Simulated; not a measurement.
# Alloy of GaAs and GaN (8 of 32 As sites exchanged), 64 atoms

How does this alloy cell relax, and what gap do PBEsol and HSE06 give?

Program: an electronic-structure code, PAW, plane waves. These are calculated values, not measurements.

### 1 Starting point

64 atoms (32 Ga, 24 As, 8 N); a = 10.739 Å, b = 10.739 Å, c = 10.739 Å, α = 90.00°, β = 90.00°, γ = 90.00°. All atoms were shaken off their sites by about 0.02 Å along each axis.

The runs, in order: (2) PBEsol cell relaxation at the single k point (¼, ¼, ¼), on 1 × NVIDIA GB300 Max-Q with 8 threads of Arm Neoverse-V2; (3) HSE06 single point at the Γ point alone, on 1 × NVIDIA GB300 Max-Q with 8 threads of Arm Neoverse-V2.

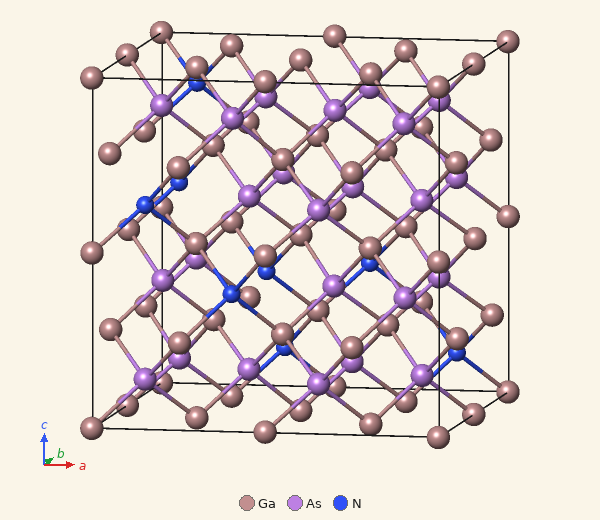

The starting cell, seen slightly off an axis (gallium pink, arsenic purple, nitrogen blue). Atoms on faces are repeated.

### 2 Relaxing cell and atoms with PBEsol

The input, in.yaml:

```yaml
crystal:
  lattice:
    - [10.739060, 0.000000, 0.000000]
    - [0.000000, 10.739060, 0.000000]
    - [0.000000, 0.000000, 10.739060]
  atoms:
    - { symbol: Ga, position: [0.997617, 0.000132, 0.999144] }
    - { symbol: Ga, position: [0.998517, 0.998274, 0.500208] }
    - { symbol: Ga, position: [0.998758, 0.503448, 0.999621] }
    - { symbol: Ga, position: [0.003180, 0.499595, 0.502191] }
    - { symbol: Ga, position: [0.497498, 0.001406, 0.001441] }
    - { symbol: Ga, position: [0.497873, 0.001597, 0.504058] }
    - { symbol: Ga, position: [0.499696, 0.500974, 0.998422] }
    - { symbol: Ga, position: [0.499751, 0.502654, 0.499398] }
    - { symbol: Ga, position: [0.249879, 0.252446, 0.003115] }
    - { symbol: Ga, position: [0.247963, 0.252426, 0.500422] }
    - { symbol: Ga, position: [0.250001, 0.751684, 0.000119] }
    - { symbol: Ga, position: [0.251087, 0.748754, 0.497727] }
    - { symbol: Ga, position: [0.752609, 0.248936, 0.998184] }
    - { symbol: Ga, position: [0.750731, 0.250621, 0.500677] }
    - { symbol: Ga, position: [0.753219, 0.750658, 0.998318] }
    - { symbol: Ga, position: [0.753233, 0.750705, 0.497276] }
    - { symbol: Ga, position: [0.250144, 0.001910, 0.249027] }
    - { symbol: Ga, position: [0.246953, 0.001852, 0.749315] }
    - { symbol: Ga, position: [0.249865, 0.496281, 0.251747] }
    - { symbol: Ga, position: [0.247937, 0.496316, 0.749018] }
    - { symbol: Ga, position: [0.748456, 0.999235, 0.249220] }
    - { symbol: Ga, position: [0.747967, 0.001972, 0.747902] }
    - { symbol: Ga, position: [0.751040, 0.498733, 0.249194] }
    - { symbol: Ga, position: [0.745320, 0.499512, 0.748450] }
    - { symbol: Ga, position: [0.001260, 0.252889, 0.248495] }
    - { symbol: Ga, position: [0.998566, 0.252737, 0.750535] }
    - { symbol: Ga, position: [0.002167, 0.751203, 0.251114] }
    - { symbol: Ga, position: [0.998439, 0.751130, 0.750649] }
    - { symbol: Ga, position: [0.497426, 0.252810, 0.248262] }
    - { symbol: Ga, position: [0.499468, 0.246150, 0.747598] }
    - { symbol: Ga, position: [0.500125, 0.748528, 0.251554] }
    - { symbol: Ga, position: [0.497923, 0.750399, 0.750774] }
    - { symbol: As, position: [0.126015, 0.126409, 0.126389] }
    - { symbol: As, position: [0.124442, 0.627246, 0.121760] }
    - { symbol: As, position: [0.627158, 0.122945, 0.126184] }
    - { symbol: As, position: [0.627041, 0.124865, 0.622133] }
    - { symbol: As, position: [0.623367, 0.624980, 0.124648] }
    - { symbol: As, position: [0.625119, 0.624239, 0.623885] }
    - { symbol: As, position: [0.375704, 0.374662, 0.129109] }
    - { symbol: As, position: [0.376411, 0.377283, 0.622605] }
    - { symbol: As, position: [0.374987, 0.878103, 0.624285] }
    - { symbol: As, position: [0.875731, 0.374102, 0.124458] }
    - { symbol: As, position: [0.874820, 0.373510, 0.624042] }
    - { symbol: As, position: [0.873998, 0.878069, 0.623975] }
    - { symbol: As, position: [0.378388, 0.124662, 0.877902] }
    - { symbol: As, position: [0.374032, 0.626226, 0.873831] }
    - { symbol: As, position: [0.875455, 0.129066, 0.377242] }
    - { symbol: As, position: [0.872999, 0.126429, 0.874963] }
    - { symbol: As, position: [0.874260, 0.623024, 0.373306] }
    - { symbol: As, position: [0.874454, 0.626608, 0.876622] }
    - { symbol: As, position: [0.127041, 0.374913, 0.376214] }
    - { symbol: As, position: [0.123537, 0.376690, 0.875182] }
    - { symbol: As, position: [0.123477, 0.873822, 0.375228] }
    - { symbol: As, position: [0.621306, 0.372338, 0.373142] }
    - { symbol: As, position: [0.624003, 0.375593, 0.874184] }
    - { symbol: As, position: [0.624231, 0.875580, 0.874473] }
    - { symbol: N, position: [0.126152, 0.126514, 0.623625] }
    - { symbol: N, position: [0.125029, 0.620988, 0.624215] }
    - { symbol: N, position: [0.379553, 0.873283, 0.127300] }
    - { symbol: N, position: [0.875793, 0.873323, 0.124994] }
    - { symbol: N, position: [0.375334, 0.126836, 0.375672] }
    - { symbol: N, position: [0.376297, 0.625282, 0.376443] }
    - { symbol: N, position: [0.125799, 0.875640, 0.875061] }
    - { symbol: N, position: [0.624250, 0.876310, 0.373633] }
  symmetry: { detect: false }
kpoints:
  mp_grid: { grid: [1, 1, 1], shift: [0.25, 0.25, 0.25] }
hamiltonian:
  xc: pbesol
scf:
  occupations: { method: fermi_dirac, width: 0.01 }
relax:
  f_tol: 0.03
  max_steps: 80
  escape_saddle: false
  adjacent_minimum: "off"
  cell: { fix: [shape] }
output:
  forces: true
  eigenvalues: true
  populations: true
```

Started as:

```console
dft run in.yaml --threads 8 --pin off --max-ram 118750MiB --runs-dir r --events-out ev --progress --plain --backend cuda --devices 0,
```

From the report of the run (the log itself wasn't saved):

```tsv
item	value
plane waves	24111
k points	1
bands	490
electrons	816
SCF iterations of the last step	5
free energy (eV)	-238337.1520
E at zero smearing (eV)	-238337.1520
Fermi energy (eV)	9.189
largest force (eV/Å)	0.019 on atom 44
pressure (GPa)	0.00
```

Run time: 14 s. Hardware: 1 × NVIDIA GB300 Max-Q with 8 threads of Arm Neoverse-V2, shared host; peak host memory 2.2 GiB.

Recorded steps of the relaxation (solves on a freshly chosen basis count as rows, and their energies jump a little):

```tsv
accepted step	energy change (eV)	largest force component (eV/Å)	SCF cycles	pressure (GPa)
1	0.000	4.204	11	4.13
2	-10.089	2.268	9	0.64
3	-15.209	0.752	9	0.55
4	-16.023	0.374	8	0.90
5	-16.116	0.178	7	-0.21
6	-16.141	0.053	6	0.01
7	-16.144	0.016	7	0.00
8	-16.139	0.016	5	0.00
```

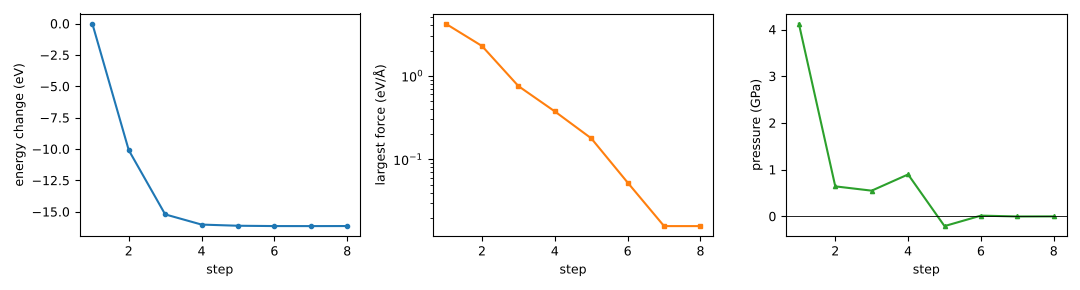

Energy, largest force component and pressure along the relaxation.

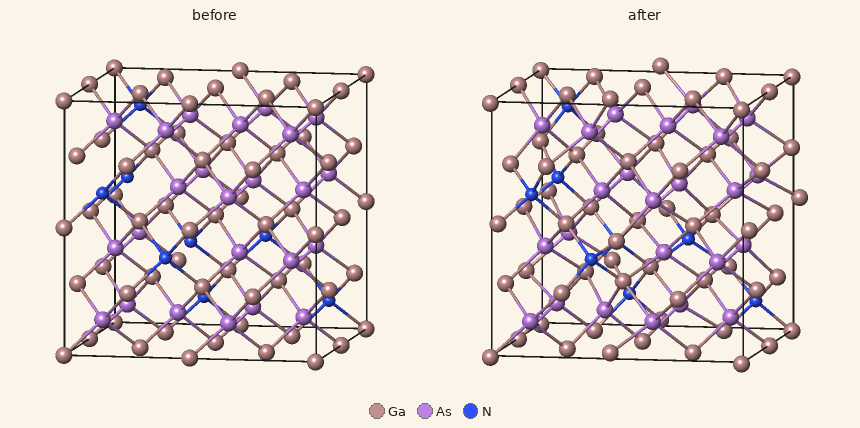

Before and after, at one scale.

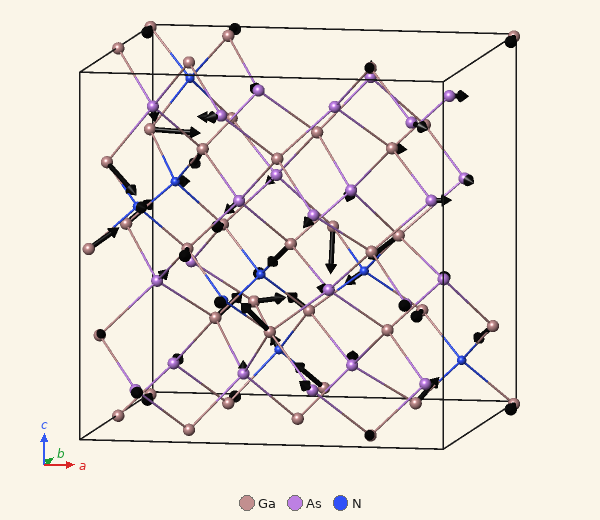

The relaxed cell; black arrows show the larger shifts of the atoms, drawn 3 times longer.

|  | before | after | change |
| --- | --- | --- | --- |
| a (Å) | 10.739 | 10.722 | -0.16 % |
| b (Å) | 10.739 | 10.722 | -0.16 % |
| c (Å) | 10.739 | 10.722 | -0.16 % |
| volume (Å³/atom) | 19.352 | 19.259 | -0.48 % |

Bond lengths by pair after relaxation (within a distance cut, which drops stretched bonds):

```tsv
pair	count	mean (Å)	spread (Å)	least	most
As–Ga	96	2.427	0.039	2.368	2.556
Ga–N	32	2.056	0.063	1.961	2.183
```

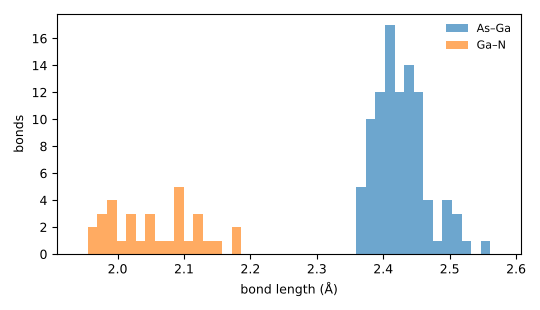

Spread of the bond lengths.

At the single k point (¼, ¼, ¼) the filled levels end at 8.872 eV and the empty ones begin at 9.505 eV, a spacing of 0.63 eV.

### 3 HSE06 single point

The input, in.yaml:

```yaml
crystal:
  lattice:
    - [10.721959, 0.000000, 0.000000]
    - [0.000000, 10.721959, 0.000000]
    - [0.000000, 0.000000, 10.721959]
  atoms:
    - { symbol: Ga, position: [0.001311, 0.962483, 0.998210] }
    - { symbol: Ga, position: [0.021688, 0.013208, 0.517585] }
    - { symbol: Ga, position: [0.005111, 0.500891, 0.999937] }
    - { symbol: Ga, position: [0.021195, 0.528670, 0.519692] }
    - { symbol: Ga, position: [0.475711, 0.977251, 0.026021] }
    - { symbol: Ga, position: [0.497070, 0.993690, 0.464027] }
    - { symbol: Ga, position: [0.498357, 0.504452, 0.004247] }
    - { symbol: Ga, position: [0.475129, 0.523891, 0.476828] }
    - { symbol: Ga, position: [0.248907, 0.255063, 0.000017] }
    - { symbol: Ga, position: [0.254861, 0.203836, 0.499575] }
    - { symbol: Ga, position: [0.249843, 0.789669, 0.002900] }
    - { symbol: Ga, position: [0.248547, 0.722741, 0.498281] }
    - { symbol: Ga, position: [0.752037, 0.238931, 0.000051] }
    - { symbol: Ga, position: [0.750884, 0.257064, 0.497696] }
    - { symbol: Ga, position: [0.769293, 0.770992, 0.018757] }
    - { symbol: Ga, position: [0.721332, 0.776811, 0.473186] }
    - { symbol: Ga, position: [0.279343, 0.994892, 0.254257] }
    - { symbol: Ga, position: [0.217903, 0.994811, 0.751063] }
    - { symbol: Ga, position: [0.266905, 0.527020, 0.269997] }
    - { symbol: Ga, position: [0.233629, 0.519820, 0.729327] }
    - { symbol: Ga, position: [0.748210, 0.965912, 0.246182] }
    - { symbol: Ga, position: [0.749173, 0.996157, 0.746942] }
    - { symbol: Ga, position: [0.746007, 0.500626, 0.252332] }
    - { symbol: Ga, position: [0.756986, 0.507190, 0.746704] }
    - { symbol: Ga, position: [0.005222, 0.245808, 0.252407] }
    - { symbol: Ga, position: [0.029169, 0.225170, 0.726623] }
    - { symbol: Ga, position: [0.980976, 0.774764, 0.234111] }
    - { symbol: Ga, position: [0.041946, 0.752592, 0.748242] }
    - { symbol: Ga, position: [0.477703, 0.224213, 0.276464] }
    - { symbol: Ga, position: [0.493524, 0.247692, 0.745054] }
    - { symbol: Ga, position: [0.476643, 0.766861, 0.264014] }
    - { symbol: Ga, position: [0.501011, 0.756505, 0.751116] }
    - { symbol: As, position: [0.131462, 0.108568, 0.124553] }
    - { symbol: As, position: [0.128728, 0.643369, 0.127428] }
    - { symbol: As, position: [0.617517, 0.111648, 0.135473] }
    - { symbol: As, position: [0.619046, 0.117916, 0.611574] }
    - { symbol: As, position: [0.620072, 0.643291, 0.135027] }
    - { symbol: As, position: [0.619572, 0.631939, 0.612518] }
    - { symbol: As, position: [0.374914, 0.375529, 0.140813] }
    - { symbol: As, position: [0.362973, 0.374697, 0.610751] }
    - { symbol: As, position: [0.365133, 0.875566, 0.615860] }
    - { symbol: As, position: [0.875616, 0.373025, 0.125947] }
    - { symbol: As, position: [0.892035, 0.375721, 0.624789] }
    - { symbol: As, position: [0.884028, 0.868554, 0.621267] }
    - { symbol: As, position: [0.366071, 0.112380, 0.876573] }
    - { symbol: As, position: [0.364137, 0.636289, 0.877035] }
    - { symbol: As, position: [0.875154, 0.113112, 0.376646] }
    - { symbol: As, position: [0.889900, 0.113025, 0.871146] }
    - { symbol: As, position: [0.872618, 0.638846, 0.376045] }
    - { symbol: As, position: [0.888274, 0.640899, 0.875037] }
    - { symbol: As, position: [0.137407, 0.375064, 0.387043] }
    - { symbol: As, position: [0.125367, 0.375917, 0.861558] }
    - { symbol: As, position: [0.131340, 0.873056, 0.375461] }
    - { symbol: As, position: [0.609304, 0.376506, 0.374686] }
    - { symbol: As, position: [0.626091, 0.375001, 0.873222] }
    - { symbol: As, position: [0.623718, 0.879310, 0.888797] }
    - { symbol: N, position: [0.135748, 0.112889, 0.623737] }
    - { symbol: N, position: [0.135203, 0.634222, 0.623315] }
    - { symbol: N, position: [0.371816, 0.876742, 0.140712] }
    - { symbol: N, position: [0.874664, 0.876230, 0.124909] }
    - { symbol: N, position: [0.374053, 0.106028, 0.375302] }
    - { symbol: N, position: [0.369518, 0.639583, 0.376561] }
    - { symbol: N, position: [0.127313, 0.875118, 0.873209] }
    - { symbol: N, position: [0.606430, 0.875795, 0.361042] }
kpoints:
  mp_grid: { grid: [1, 1, 1] }
hamiltonian:
  xc: hse06
scf:
  occupations: { method: fermi_dirac, width: 0.01 }
output:
  forces: true
  eigenvalues: true
  populations: true
  eigenstates: { kpoints: [[0, 0, 0]], e_range: [-6.0, 6.0], localisation: true }
```

Started as:

```console
dft run in.yaml --threads 8 --pin off --max-ram 118750MiB --runs-dir r --events-out ev --progress --plain --backend cuda --devices 0,
```

The log of this run was not kept. Its report gave:

```tsv
item	value
plane waves	24111
k points	1
bands	490
electrons	816
SCF iterations	45
outer exchange loops	4
free energy (eV)	-240729.1207
E at zero smearing (eV)	-240729.1207
Fermi energy (eV)	8.898
largest force (eV/Å)	0.237 on atom 40
```

It took 52 s on 1 × NVIDIA GB300 Max-Q with 8 threads of Arm Neoverse-V2, shared host; peak host memory 5 GiB.

The semilocal start had a very small gap; under exact exchange a lower state may exist.

Top filled level 8.681 eV, lowest empty level 9.116 eV: 0.43 eV apart at the Γ point alone.

Frontier states and how far they spread:

```tsv
level (eV)	spin	filling	atoms sharing it	main element	its share	largest atom
-0.27	both	2.00	28.6	As	0.66	As56 (0.10)
-0.21	both	2.00	40.7	As	0.65	–
0.00	both	2.00	37.9	As	0.69	–
0.43	both	0.00	44.1	Ga	0.59	–
```

The largest force by HSE06 is 0.24 eV/Å, on As40: the geometry is not this level's minimum.

### 4 Results

```
             level        time   k points  top filled to lowest empty (eV)
PBEsol, relaxation  14 s (GPU)  (¼, ¼, ¼)                             0.63
             HSE06  52 s (GPU)          Γ                             0.43
```

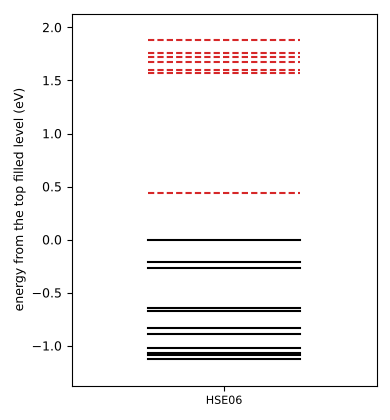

Levels near the gap by HSE06: filled black, empty red and dashed.

| quantity | value |
| --- | --- |
| relaxation | 8 recorded steps, 16.14 eV gained |
| largest shift | 0.53 Å (Ga10) |
| relaxed cell | a = 10.722 Å, b = 10.722 Å, c = 10.722 Å, α = 90.00°, β = 90.00°, γ = 90.00° |
| mean bonds | As–Ga 2.427, Ga–N 2.056 Å |

**Reading.** The relaxation lowers the energy by 16.14 eV; the largest shift is 0.53 Å (Ga10), while the volume changes by -0.5 %. The mean lengths of the listed bonds run from Ga–N 2.06 Å to As–Ga 2.43 Å. Rows on different k points differ by sampling as well as by level. No spin–orbit coupling is included; with elements this heavy it would shift the edges. With one k point the spacing samples only the states that fold onto it, so it can exceed the gap over the zone.
